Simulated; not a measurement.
# The atoms of 46B₂O₃–32SiO₂–11MgO–11CaO (mol %) glass

A 46B₂O₃–32SiO₂–11MgO–11CaO (mol %) glass at 2.36 g/cm³. 137 atoms were held at 3000 K as a melt, then quenched to 300 K at 30 K/ps, with Guillot and Sator's pair potential (2007) with the boron terms of Wang and co-workers (2018); the structure is a snapshot at 300 K. The frame is the periodic cell; solids at its faces reach over the edge.

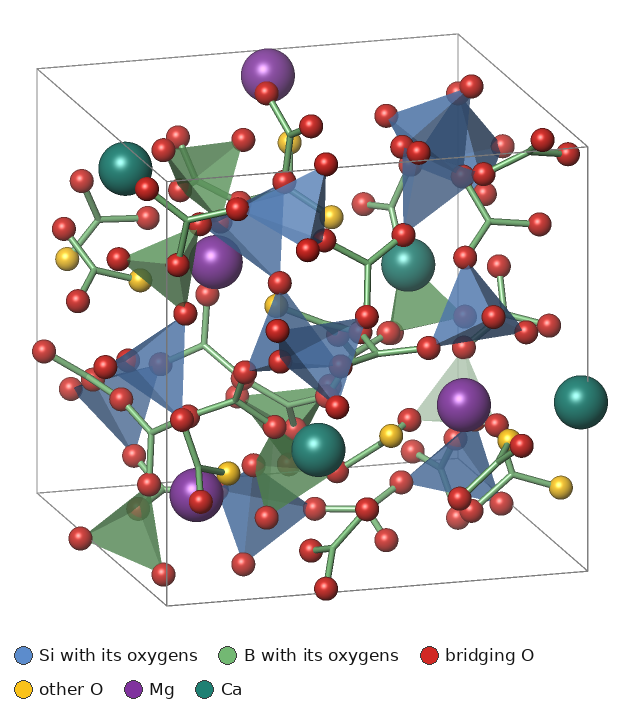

Each solid has a Si or B atom inside and that atom's oxygens at its corners; atoms with fewer than four oxygens are drawn with sticks. 74 of the 83 oxygens (red) bridge: they belong to two or more such atoms. The other 9 (yellow) don't. Neighbouring groups share one corner each, never an edge.

Unless a measurement is named, the values are calculated.

Measured cost: 39 s on 4 threads of Arm Neoverse V2, shared host (SCF and DOS, PBE, Ca4Mg4Si12B34O83, 137 atoms, k-mesh 1×1×1, cutoff 420 eV).
